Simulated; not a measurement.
# Gaps and decay in BeTe/ZnS stacks, part 3 of 5

Aim: gap, minibands and decay constants of BeTe/ZnS superlattices of several periods. The crystals are BeTe zinc blende(001) and ZnS zinc blende(001), on a common net of side 4.002 Å (+0.0 % and +3.9 % against typed lattice constants near PBE's). Layer spacings come from each crystal relaxed along the normal on that net, and the joins take bond lengths estimated from both crystals. The stacks are then relaxed. The first steps treat the bulk crystals alone.

PBE DFT, plane waves, PAW files (the session's first sound run).

So far, gap on path (eV): step 3 (band edges, strain -0.0001, crystal BeTe zinc blende(001)) 2.02; step 5 (the bulk crystal and its band edges, strain 0.0385, crystal ZnS zinc blende(001)) 1.70.

### Step 7. Band edges of the superlattice, atomic layers of each crystal 4×4

The band edges of this cell are searched, off the mesh as well. The next step's energy window follows from its gap.

Input file input.yaml:

```yaml
crystal:
  lattice:
    - [4.002, 0.0, 0.0]
    - [0.0, 4.002, 0.0]
    - [0.0, 0.0, 10.7855847646]
  atoms:
    - { symbol: Te, position: [0.5, 0.0, -0.005723799] }
    - { symbol: Be, position: [0.5, 0.5, 0.1225131957] }
    - { symbol: Te, position: [0.0, 0.5, 0.2526695432] }
    - { symbol: Be, position: [0.0, 0.0, 0.3830154954] }
    - { symbol: S, position: [0.5, 0.0, 0.478673581] }
    - { symbol: Zn, position: [0.5, 0.5, 0.5990756646] }
    - { symbol: S, position: [0.0, 0.5, 0.718714082] }
    - { symbol: Zn, position: [0.0, 0.0, 0.8385096736] }
kpoints:
  mp_grid: { grid: [6, 6, 2] }
  band_path: { path: [VBM, CBM], npoints: 24 }
scf:
  occupations: { method: fixed }
  max_iter: 120
hamiltonian:
  xc: pbe
output:
  eigenvalues: true
  write_potential: true
  write_density: true
  volumetric_format: npy
  elf: true
```

Launch:

```sh
dft run input.yaml --threads 4 --pin off --max-ram 10240MiB --backend cpu --events-out ev --progress --plain --runs-dir out
```

Numbers of over 12 decimals in the logs are rounded to 6 here.

Log:

```text
[...]
Crystal: 8 atoms, lattice volume = 172.742 Å³
Basis set: ecut = 420 eV, 3349 PW (Γ)
Bands: 44, of which v1, the nominal top of the filled ones, is band 36 counted from 1 (35 counted from 0)
Symmetry: 4 space group operations
[...]
k-points: 32 of 72
[...]
SCF iter   1: F=—  HF=-22592.216921 eV  |F-HF|=—  |Δ(HF+E_count)|=         —  Δρ=9.06e-4  dr2=7.84e-3  ethr=1.77e-3  ⟨swp⟩=5.7  Hψ=5402  notcnv=0  defer=181
[...]
SCF iter   7: F=-22592.214834 eV  HF=-22592.214834 eV  |F-HF|=1.20e-7  |Δ(HF+E_count)|=   1.06e-6  Δρ=6.69e-6  dr2=9.13e-8  ethr=1.39e-10  ⟨swp⟩=11.7  Hψ=7312  notcnv=0
SCF 1 converged in 7 iterations: F = -22592.214834 eV  dr2 = 9.13e-8
[...]
SCF converged after 7 iterations
Free energy (F): -22592.214834 eV
[...]
Internal energy: -22592.214834 eV  (E = F + TS)
E sigma→0 (E₀):  -22592.214834 eV
Fermi energy:    6.744360 eV
[...]
--- Band table (eV; the first three rows and the last of 32) ---
  k-point 0: bands = [... 32 lower, 5.0091, 6.2767, 6.3949, 6.7444, 8.5818, 8.7035, 9.2213, 9.5662, ... 4 higher]
  k-point 1: bands = [... 32 lower, 5.3161, 5.3782, 6.1759, 6.6195, 8.7427, 9.0619, 9.2439, 9.7953, ... 4 higher]
  k-point 2: bands = [... 32 lower, 5.1299, 5.2249, 5.8519, 6.7069, 9.0338, 9.2515, 10.0471, 10.1845, ... 4 higher]
  k-point 31: bands = [... 32 lower, 3.8887, 3.8959, 3.8968, 4.0903, 9.7631, 9.8622, 9.8871, 10.4304, ... 4 higher]
```

Elapsed: 48 s, on 4 threads of Arm Neoverse V1, shared host; peak memory 0.7 GiB.

Numbers from this step:

```yaml
free_energy: -22592.2148 eV
gap_on_the_k_mesh: 1.837 eV
gap_on_path: 1.837 eV, by band count; negative where bands overlap
```

Levels at VBM (eV): -7.09, -7.05, -7.03, -6.90, -6.86, -6.81, -6.77, -6.66, -6.62, -6.61, -5.03, -3.63, -3.22, -3.12, -3.06, -2.21, -2.11, -1.84, -1.74, -0.47, -0.35, 0.00, 1.84, 1.96, 2.48, 2.82, 3.23, 3.91, 4.43, 4.50.

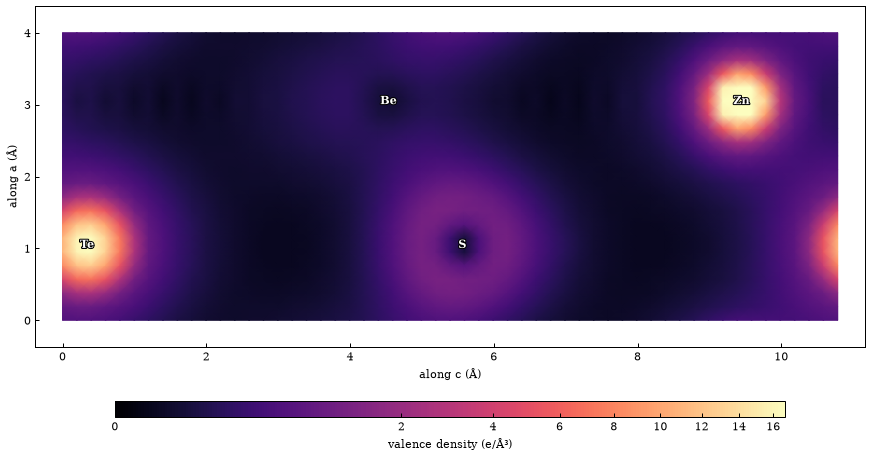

Valence density in the ca plane at fractional y = 0.000, with atoms of Te and Be and S and Zn within 0.2 Å of it. It is the smooth field of the valence electrons, not physical close to the nuclei. The map starts off the cell's origin, so that atoms lie inside it. The colour scale is stretched toward low values.

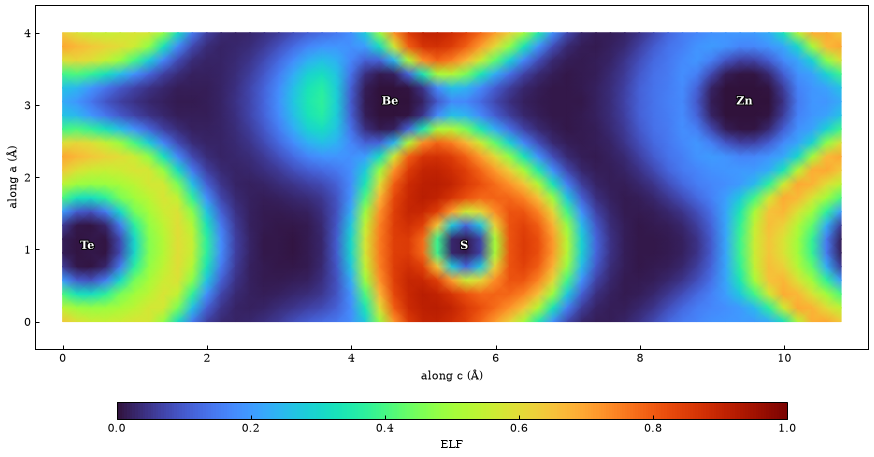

ELF in the ca plane at fractional y = 0.000, with atoms of Te and Be and S and Zn within 0.2 Å of it. It is the smooth field of the valence electrons, not physical close to the nuclei. The map starts off the cell's origin, so that atoms lie inside it.

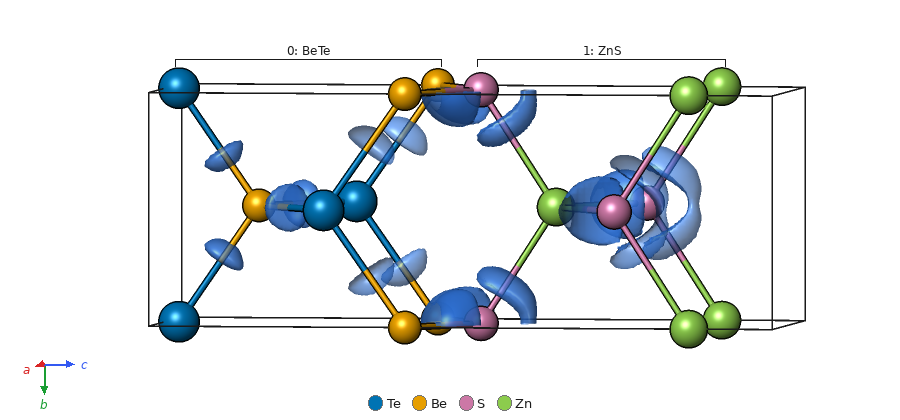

Surface of ELF = 0.84.

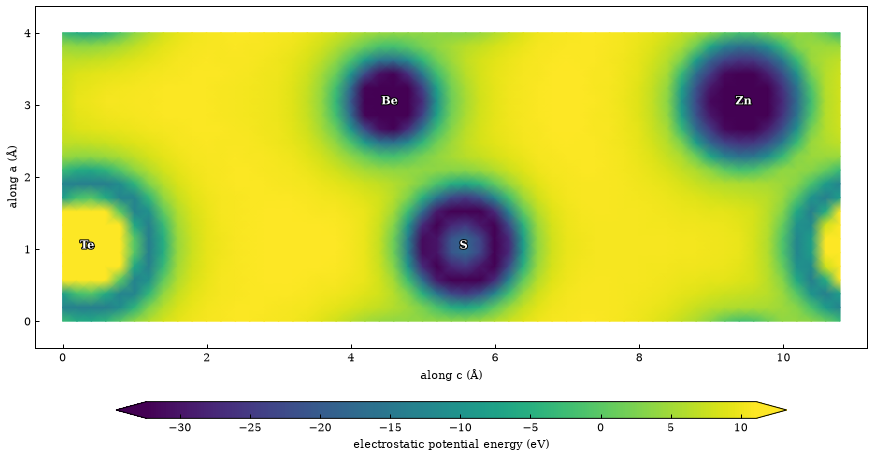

Electrostatic potential energy in the ca plane at fractional y = 0.000, with atoms of Te and Be and S and Zn within 0.2 Å of it. With pseudopotentials it is smooth inside the atoms' cores, unlike the true potential. The map starts off the cell's origin, so that atoms lie inside it.

The searched edges give 1.84 eV, as on the mesh.

### Step 8. Minibands and complex bands along the stacking, atomic layers of each crystal 4×4, gap between the searched band edges 1.83746 eV

This step: PBE DFT, plane waves, PAW files; complex bands by layer matching along the plane's normal.

The whole cell is now the period, so open channels are minibands and Im kz is the decay through the stack.

Edit input.yaml of step 7 so:

```diff
@@ -16,3 +16,2 @@
   mp_grid: { grid: [6, 6, 2] }
-  band_path: { path: [VBM, CBM], npoints: 24 }
 scf:
@@ -24,5 +23,6 @@
   eigenvalues: true
-  write_potential: true
-  write_density: true
-  volumetric_format: npy
-  elf: true
+  transmission:
+    leads: [[0, 0]]
+    kpoints: [[0.0, 0.0], [0.5, 0.0]]
+    e_range: [-1.5, 3.34]
+    de: 0.07
```

Log:

```text
[...]
Crystal: 8 atoms, lattice volume = 172.742 Å³
Basis set: ecut = 420 eV, 3349 PW (Γ)
Bands: 44, of which v1, the nominal top of the filled ones, is band 36 counted from 1 (35 counted from 0)
Symmetry: 4 space group operations
[...]
k-points: 32 of 72
[...]
SCF iter   1: F=—  HF=-22592.216921 eV  |F-HF|=—  |Δ(HF+E_count)|=         —  Δρ=9.06e-4  dr2=7.84e-3  ethr=1.77e-3  ⟨swp⟩=5.7  Hψ=5402  notcnv=0  defer=181
[...]
SCF iter   7: F=-22592.214834 eV  HF=-22592.214834 eV  |F-HF|=1.20e-7  |Δ(HF+E_count)|=   1.06e-6  Δρ=6.69e-6  dr2=9.13e-8  ethr=1.39e-10  ⟨swp⟩=11.7  Hψ=7312  notcnv=0
SCF 1 converged in 7 iterations: F = -22592.214834 eV  dr2 = 9.13e-8
[...]
transmission: 14 of 28 steps passed
transmission: 28 of 28 steps passed
SCF converged after 7 iterations
Free energy (F): -22592.214834 eV
[...]
Internal energy: -22592.214834 eV  (E = F + TS)
E sigma→0 (E₀):  -22592.214834 eV
Fermi energy:    6.744360 eV
[...]
--- Band table (eV; the first three rows and the last of 32) ---
  k-point 0: bands = [... 32 lower, 5.0091, 6.2767, 6.3949, 6.7444, 8.5818, 8.7035, 9.2213, 9.5662, ... 4 higher]
  k-point 1: bands = [... 32 lower, 5.3161, 5.3782, 6.1759, 6.6195, 8.7427, 9.0619, 9.2439, 9.7953, ... 4 higher]
  k-point 2: bands = [... 32 lower, 5.1299, 5.2249, 5.8519, 6.7069, 9.0338, 9.2515, 10.0471, 10.1845, ... 4 higher]
  k-point 31: bands = [... 32 lower, 3.8887, 3.8959, 3.8968, 4.0903, 9.7631, 9.8622, 9.8871, 10.4304, ... 4 higher]
--- Transmission ---
  basis      : 137 plane waves across, 14 finite elements along
  points     : 2, as listed
  energies   : 70 from -1.500000 to 3.330000 eV about the Fermi level, 0.070000 eV apart; the leads are filled to 0.918731 eV, and channels, transmission and decay are at 0.950000 eV
  crystal 0  : Te2Be2S2Zn2, at the sites [0, 0], period 10.7856 Å: whole cells are its period
    offset         : up to 0.0000 Å between an atom of the period and one for which it stands
    channels       : 0.000000e0 a spin
    conductance    : none, the energies end too early or step too widely for 300 K: set another output.transmission.e_range or a lower de, or, where they end at an eighth of basis.ecutwfc, a higher one
    slowest decay  : 0.1649 /Å at (0.0000, 0.0000)
```

Elapsed: 20 s, on 4 threads; peak memory 0.78 GiB.

Numbers from this step:

```
decay constant at the filling level, zone centre          : 0.1649 Å⁻¹
decay constant at the filling level, slowest listed point : 0.1649 Å⁻¹
```

Lower lead, k parallel (0, 0); values up to 1.5 1/Å, a degenerate pair printed once or twice; energies at which all values exceed this have no row. Table of Im kz of the slowest decaying states by energy, zero at the highest filled level on the SCF mesh:

```csv
energy (eV),decay 1 (Å⁻¹),decay 2 (Å⁻¹),decay 3 (Å⁻¹),decay 4 (Å⁻¹)
-1.500,0.0246,0.839,1.16,1.49
-1.010,0.132,0.215,0.784,1.07
-0.520,0.215,0.731,0.974,1.42
-0.030,0.131,0.221,0.676,0.870
0.530,0.166,0.292,0.322,0.612
1.020,0.163,0.350,0.364,0.570
1.510,0.123,0.376,0.384,0.440
2.000,0.0290,0.311,0.382,0.389
2.490,0.0743,0.374,0.380,1.19
2.980,0.0986,0.157,0.350,0.356
```

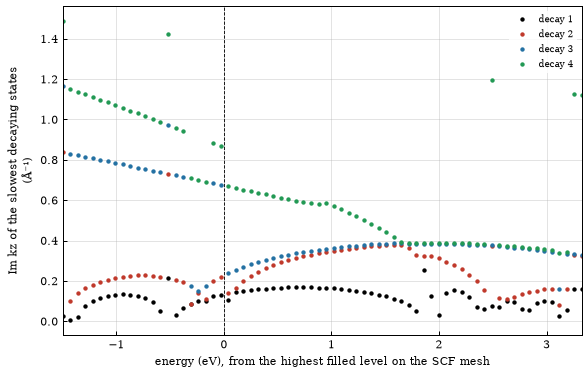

Im kz of the slowest decaying states against energy.

Lower lead, k parallel (0, 0). Table of Re kz of states that move upwards by energy, zero at the highest filled level on the SCF mesh:

```csv
energy (eV),channel 1 (Å⁻¹),channel 2 (Å⁻¹)
-1.5000,0.178,0.270
-1.2200,-0.229,-
-1.0100,-0.185,-
-0.7300,-0.121,-
-0.5200,-0.210,-0.0514
-0.2400,-,-
-0.0300,-0.0975,-
0.2500,-,-
0.5300,-,-
0.7400,-,-
1.0200,-,-
1.2300,-,-
1.5100,-,-
1.7200,-,-
2.0000,0.0871,-
2.2800,0.210,-
2.4900,0.257,-
2.7700,-,-
2.9800,0.244,-
3.2600,-0.232,0.0578
```

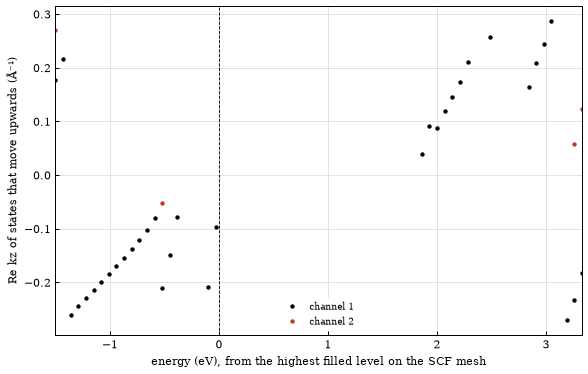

Re kz of states that move upwards against energy.

Lower lead, k parallel (0.5, 0); values up to 1.5 1/Å, a degenerate pair printed once or twice; energies at which all values exceed this have no row. Im kz of the slowest decaying states against energy, zero at the highest filled level on the SCF mesh:

```
energy (eV)  decay 1 (Å⁻¹)  decay 2 (Å⁻¹)  decay 3 (Å⁻¹)  decay 4 (Å⁻¹)
     -1.500          0.579          0.625           1.18           1.19
     -1.010          0.123          0.154          0.524          0.550
     -0.520          0.211          0.232          0.665          0.671
     -0.030          0.251          0.269          0.697          0.706
      0.530          0.268          0.283          0.703          0.712
      1.020          0.262          0.272          0.692          0.702
      1.510          0.235          0.236          0.671          0.681
      2.000          0.151          0.175          0.641          0.651
      2.490          0.602          0.610          0.613          0.642
      2.980         0.0913          0.144          0.518          0.551
```

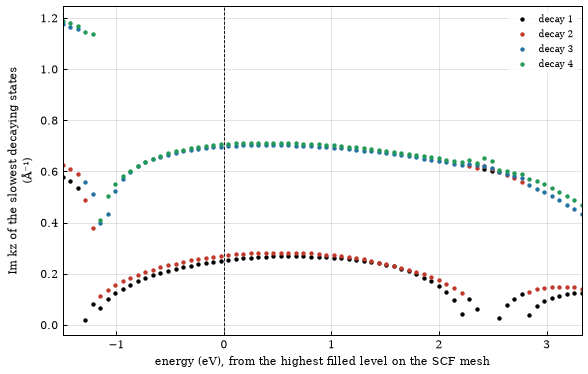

Im kz of the slowest decaying states against energy.

At the listed wavevectors the last open channel is at -0.03 eV and the next at +1.86 eV on the grid. At +0.95 eV, the grid energy nearest the filling level (the middle of the gap on the SCF mesh), the slowest state at the listed wavevectors decays with κ = 0.165 Å⁻¹, its amplitude falling by e over 6.1 Å.

(Part 3 of 5 ends here.)

[Logs are printed without paths, hosts, clocks, repeated set-up lines and the standing remarks that a program may print on its own settings, such as how far it seeks lower states.]

[Hosts, paths, dates, database ids (printed as entryN), source tags and the programs' standing remarks are cut or masked in the printed files.]
